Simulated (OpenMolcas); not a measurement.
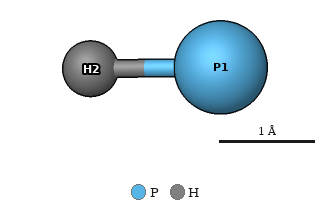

*The structure (ball-and-stick view, seen at a tilt; atoms are numbered from 1 in the order of the input).*

Bond lengths as drawn: H–P 1.43 Å.

# Single-point calculation, with input and output: PH (charge +1)

System: PH, charge +1, multiplicity 2.
Method: HF/6-31G*, UHF (OpenMolcas 26.06).

The geometry is that of the parent species in another charge or spin state. The geometry comes from this level: PBE0-D4/def2-TZVP.

**The input**
```
&GATEWAY
 BasLib = $CurrDir
 BasisSet
 P.6-31Gs....
 P1 0.000000 0.000000 -0.014610 angstrom
 End of Basis
 BasisSet
 H.6-31Gs....
 H2 0.000000 0.000000 1.413680 angstrom
 End of Basis

&SEWARD

&SCF
 UHF
 Charge = 1
 Spin = 2
 Scramble = 0.25
 PrOrbitals = 1 1
```

Launched with:
```bash
export MOLCAS_MEM=1860
pymolcas step1.inp > step1.log
```

**The program's output**
```
--- Start Module: gateway ---

                                              &GATEWAY

                       available to each process: 1.9 GB of memory, 1 thread

 Basis Set     1 Label: P.6-31GS....
 Basis set is read from library:.
 basistype.tbl is not found

 Basis Set     2 Label: H.6-31GS....
 Basis set is read from library:.
 basistype.tbl is not found

++    Symmetry information:
      ---------------------

                    Character Table for C1

                             E
                    a        1  x, y, xy, Rz, z, xz, Ry, yz, Rx, I
--

++    Basis set information:
      ----------------------

      Basis set label: P.6-31GS.........

      Electronic valence basis set:
      ------------------
      Associated Effective Charge  15.000000 au
      Associated Actual Charge     15.000000 au
      Nuclear Model: Point charge

      Shell  nPrim  nBasis  Cartesian Spherical Contaminant
         s      16       4        X
         p      10       3        X
         d       1       1                 X

      Basis set label: H.6-31GS.........

      Electronic valence basis set:
      ------------------
      Associated Effective Charge   1.000000 au
      Associated Actual Charge      1.000000 au
      Nuclear Model: Point charge

      Shell  nPrim  nBasis  Cartesian Spherical Contaminant
         s       4       2        X
--

++    Molecular structure info:
      -------------------------

                    ************************************************
                    **** Cartesian Coordinates / bohr, angstrom ****
                    ************************************************

     Center  Label                x              y              z                     x              y              z
        1      P1               0.000000       0.000000      -0.027609              0.000000       0.000000      -0.014610
        2      H2               0.000000       0.000000       2.671468              0.000000       0.000000       1.413680
--

            Nuclear Potential Energy              5.55745553 au

--- Stop Module: gateway /rc=_RC_ALL_IS_WELL_ ---

--- Start Module: seward ---

                                              &SEWARD

                       available to each process: 1.9 GB of memory, 1 thread

               SEWARD will generate:
                  Multipole Moment integrals up to order  2
                  Kinetic Energy integrals
                  Nuclear Attraction integrals (point charge)
                  One-Electron Hamiltonian integrals
                  Velocity integrals
                  Orbital angular momentum around (  0.0000   0.0000   0.0574 )
                  Velocity quadrupole around (  0.0000   0.0000   0.0574 )
                  Two-Electron Repulsion integrals

                   Integrals are discarded if absolute value <: 1.00E-14
                   Integral cutoff threshold is set to       <: 1.00E-16

            Nuclear Potential Energy              5.55745553 au

      Basis set specifications :
      Symmetry species         a
      Basis functions           20

--- Stop Module: seward /rc=_RC_ALL_IS_WELL_ ---

--- Start Module: scf ---

                                                &SCF

                       available to each process: 1.9 GB of memory, 1 thread

++    Input section:
      --------------

      Header of the integral files:

      Cartesian coordinates in angstrom:
      -----------------------------------------------------
      No.  Label        X            Y            Z
      -----------------------------------------------------
       1   P1         0.00000000   0.00000000  -0.01461000
       2   H2         0.00000000   0.00000000   1.41368000
      -----------------------------------------------------
      Nuclear repulsion energy =    5.55745553
--

++    Orbital specifications:
      -----------------------

      Symmetry species               1
                                     a
      Frozen orbitals                0
      Start temperature = 0.500
      End temperature   = 0.010
      Temperature Factor= 0.460
      Deleted orbitals               0
      Total number of orbitals      20
      Number of basis functions     20
--

      Molecular charge                           1.000

++    Optimization specifications:
      ----------------------------

      SCF Algorithm: Conventional USCF
      D(i)-D(i-1) density differences are used
      Number of density matrices in core                 5
      Maximum number of NDDO SCF iterations            400
      Maximum number of HF SCF iterations              400
      Threshold for SCF energy change             1.00E-09
      Threshold for density matrix                1.00E-04
      Threshold for Fock matrix                   1.50E-04
      Threshold for linear dependence             1.00E-09
      Threshold at which DIIS is turned on        1.50E-01
      Maximum depth in the DIIS procedure                5
      Maximum depth in the BFGS Hessian update          30
      Threshold at which QNR/C2DIIS is turned on  7.50E-02
      Threshold for Norm(delta) (QNR/C2DIIS)      1.00E-03
      All orbitals punched on: UHFORB
--

      Input vectors read from INPORB
      Orbital file label: *Guess orbitals
      Start orbitals are scrambled in order to introduce symmetry breaking

++ Convergence information
                               UHF SCF        iterations: Energy and convergence statistics

Iter     Tot. SCF        One-elec.       Two-elec.     Energy      Max Dij or  Max Fij      DNorm      TNorm      AccCon     Time
         Energy          Energy          Energy        Change      Delta Norm                                                in Sec.
   1  -339.446723458  -472.642104857   127.637925869   0.00E+00    2.82E-01*   1.66E+01*    5.66E+00   6.06E+01   None         0.
   2  -339.083983740  -474.148371259   129.506931989   3.63E-01*   1.67E-01*   4.88E-01*    5.01E+00   6.11E+01   EDIIS        0.
   3  -340.537373523  -477.378579276   131.283750223  -1.45E+00*   6.60E-02*   6.31E-02*    2.56E+00   6.15E+01   EDIIS        0.
   4  -340.757560196  -476.737803353   130.422787627  -2.20E-01*   4.96E-02*   3.56E-02*    7.71E-01   6.13E+01   EDIIS        0.
   5  -340.811756893  -477.060988945   130.691776522  -5.42E-02*   2.86E-02*   1.44E-02*    2.75E-01   6.14E+01   EDIIS        0.
   6  -340.819398892  -477.081244914   130.704390492  -7.64E-03*   1.35E-02*   1.01E-02*    2.71E-01   6.14E+01   EDIIS        0.
   7  -340.904233918  -477.144118770   130.682429323  -8.48E-02*   6.39E-02*   2.92E-02*    7.86E-01   6.14E+01   EDIIS        0.
   8  -340.907019185  -477.277829509   130.813354795  -2.79E-03*   2.40E-02*   1.03E-02*    1.53E-01   6.15E+01   EDIIS        0.

       Fermi aufbau procedure completed!
      nOcc(alpha)=    8
      nOcc(beta) =    7

   9  -340.907464200  -477.296488183   130.831568453  -4.45E-04*   1.75E-03*   7.42E-03*    6.08E-02   6.15E+01   c2DIIS       0.
  10  -340.907562647  -477.308650910   130.843632734  -9.84E-05*   2.19E-03*   3.84E-04*    6.57E-03   6.15E+01   QNRc2DIIS    0.
  11  -340.907564339  -477.308684355   130.843664486  -1.69E-06*   4.23E-03*   2.45E-04*    3.21E-03   6.15E+01   QNRc2DIIS    0.
  12  -340.907565665  -477.308948588   130.843927394  -1.33E-06*   1.46E-03*   8.79E-05     5.80E-03   6.15E+01   QNRc2DIIS    0.
  13  -340.907565803  -477.309009089   130.843987757  -1.38E-07*   1.61E-04    2.61E-05     2.17E-03   6.15E+01   QNRc2DIIS    0.
  14  -340.907565806  -477.308926572   130.843905236  -3.85E-09*   2.24E-05    3.57E-06     3.18E-04   6.15E+01   QNRc2DIIS    0.
  15  -340.907565807  -477.308931362   130.843910026  -1.38E-10    1.16E-05    2.84E-06     3.75E-05   6.15E+01   QNRc2DIIS    0.

       Convergence after  15 Iterations
--

 *****************************************************************************************************************************
 *                                             SCF/KS-DFT Program, Final results                                             *
 *                                                       Final Results                                                       *
 *****************************************************************************************************************************

::    Total SCF energy                               -340.9075658065
      One-electron energy                            -477.3089313620
      Two-electron energy                             130.8439100261
      Nuclear repulsion energy                          5.5574555295
      Kinetic energy (interpolated)                   340.9489501148
      Virial theorem                                    0.9998786202
      Total spin, S(S+1)                                0.7604969543
      Total spin, S                                     0.5052347757
      Max non-diagonal density matrix element           0.0000079144
      Max non-diagonal Fock matrix element              0.0000010411

      All orbitals with orbital energies smaller than  E(LUMO)+0.5 are printed

++    Molecular orbitals:
      -------------------

      Title: UHF orbitals (alpha)

      Molecular orbitals for symmetry species 1: a

          Orbital            1         2         3         4         5         6         7         8         9        10
          Energy          -80.3501   -7.8972   -5.7995   -5.7857   -5.7825   -1.1432   -0.7838   -0.7067   -0.3294   -0.0836
          Occ. No.          1.0000    1.0000    1.0000    1.0000    1.0000    1.0000    1.0000    1.0000    0.0000    0.0000

          Orbital           11        12
          Energy            0.0874    0.1647
          Occ. No.          0.0000    0.0000

--

      All orbitals with orbital energies smaller than  E(LUMO)+0.5 are printed

++    Molecular orbitals:
      -------------------

      Title: UHF orbitals (beta)

      Molecular orbitals for symmetry species 1: a

          Orbital            1         2         3         4         5         6         7         8         9        10
          Energy          -80.3419   -7.8879   -5.7817   -5.7780   -5.7613   -1.0606   -0.7609   -0.3093   -0.2539   -0.0648
          Occ. No.          1.0000    1.0000    1.0000    1.0000    1.0000    1.0000    1.0000    0.0000    0.0000    0.0000

          Orbital           11        12
          Energy            0.1064    0.1798
          Occ. No.          0.0000    0.0000

--

++    Molecular charges:
      ------------------

      Mulliken charges per centre and basis function type
      ---------------------------------------------------

                            P1                      H2
                     alpha        beta       alpha        beta
      1s           2.9730      2.9316      0.4375      0.4811
      2px          1.5122      1.0000      0.0000      0.0000
      2pz          1.5641      1.5643      0.0000      0.0000
      2py          1.4874      1.0000      0.0000      0.0000
      3d2+         0.0000      0.0000      0.0000      0.0000
      3d1+         0.0002      0.0000      0.0000      0.0000
      3d0          0.0241      0.0219      0.0000      0.0000
      3d1-         0.0002      0.0000      0.0000      0.0000
      3d2-         0.0014      0.0012      0.0000      0.0000
      Total        7.5625      6.5189      0.4375      0.4811
      Total             14.0815                  0.9185

      Charge            0.9185                  0.0815

      Total electronic charge=   15.000000

      Total            charge=    1.000000
--

++    Molecular orbitals:
      -------------------

      Title: Natural orbitals

      Molecular orbitals for symmetry species 1: a

          Orbital            1         2         3         4         5         6         7         8         9        10
          Energy          -80.3457   -7.8894   -5.7839   -5.7805   -5.7804   -0.8574   -1.0163   -0.4705    0.3490    0.4532
          Occ. No.          2.0000    2.0000    2.0000    2.0000    2.0000    1.9998    1.9949    1.0000    0.0051    0.0002

          Orbital           11        12        13        14        15        16        17        18        19        20
          Energy            0.1963   -0.1071    0.3184    0.5593    0.1743    0.1717    0.5744    0.3778    0.5687    0.5729
          Occ. No.          0.0000    0.0000    0.0000    0.0000    0.0000    0.0000    0.0000    0.0000    0.0000    0.0000

--

++    Molecular properties:
      ---------------------

      Charge (e):
                      =    1.0000
      Dipole Moment (debye):
      Origin of the operator (angstrom)=    0.0000    0.0000    0.0304
                   X=  1.6570E-04               Y=  1.6864E-04               Z=  1.0297E+00           Total=  1.0297E+00
      Center of Charge (angstrom)
                     X=    0.00003450               Y=    0.00003511               Z=    0.24478112
      Quadrupole Moment (debye*angstrom):
      Origin of the operator (angstrom)=    0.0000    0.0000    0.0304
                  XX= -9.7902E+00              XY=  1.4693E+00              XZ= -9.7103E-05              YY= -9.7173E+00
                  YZ= -9.8366E-05              ZZ= -1.0350E+01
      In traceless form (debye*angstrom)
                  XX=  2.4361E-01              XY=  2.2040E+00              XZ= -1.4566E-04              YY=  3.5296E-01
                  YZ= -1.4755E-04              ZZ= -5.9656E-01
--

--- Stop Module: scf /rc=_RC_ALL_IS_WELL_ ---

.##################.
.# Happy landing! #.
.##################.

    Timing: Wall=1.59 User=1.21 System=0.38
```

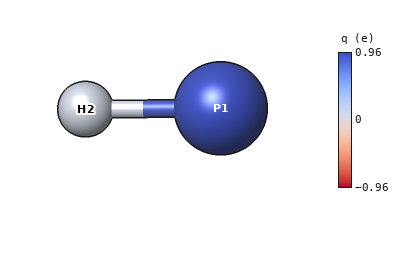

*Mulliken charges, as the colour of each atom (ball-and-stick view, seen on its broad side; atoms are numbered from 1 in the order of the input).*

By element: P +0.92 and H +0.08 e.

**Summary**

| quantity | value |
| --- | --- |
| outcome | converged |
| total energy | −340.907566 hartree |
| basis functions | 20 |
| ⟨S²⟩ | 0.760 |
| hardware | 1 thread of Arm Neoverse V1, 24 GiB of memory available, shared host |
| wall time | 1.9 s |
| peak memory | 0.37 GiB |
